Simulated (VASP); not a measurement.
# Electron bands of Pb(110)-(1x2) missing row

Pb(110)-(1x2) missing row as a slab 7 Å thick; a = 9.900 Å and b = 3.500 Å in the plane. These bands were computed with r²SCAN in VASP (a plane-wave cutoff of 300 eV and 3 × 8 × 1 k-points). Dots are the computed points. Zero is the Fermi level.

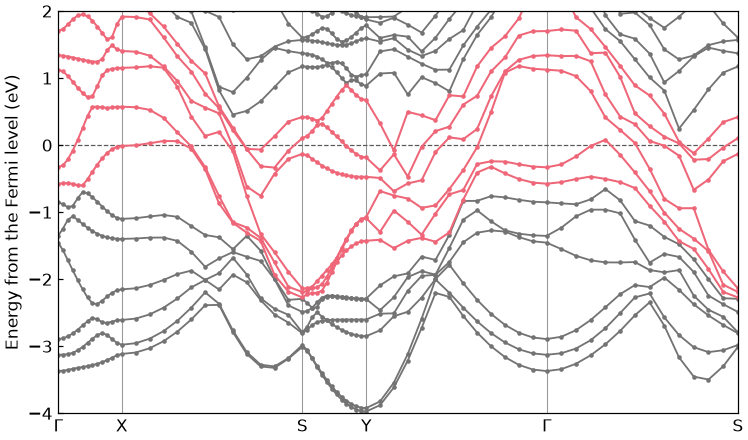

There is no gap: six bands pass through the Fermi level on the path. The lowest of them runs from −2.27 eV at S to 0.06 eV between X and S (about 23 % of the way from X). Another, higher up, runs from −2.19 eV at S to 0.57 eV between X and Γ (about 38 % of the way from X). Spin–orbit coupling is left out.

Measured cost: 3.4 min on 4 MPI ranks of Intel Xeon 6975P-C (Granite Rapids), shared host (VASP, SCF, bands and DOS, r2SCAN, Pb, 9 atoms, k-mesh 3×8×1, cutoff 300 eV).
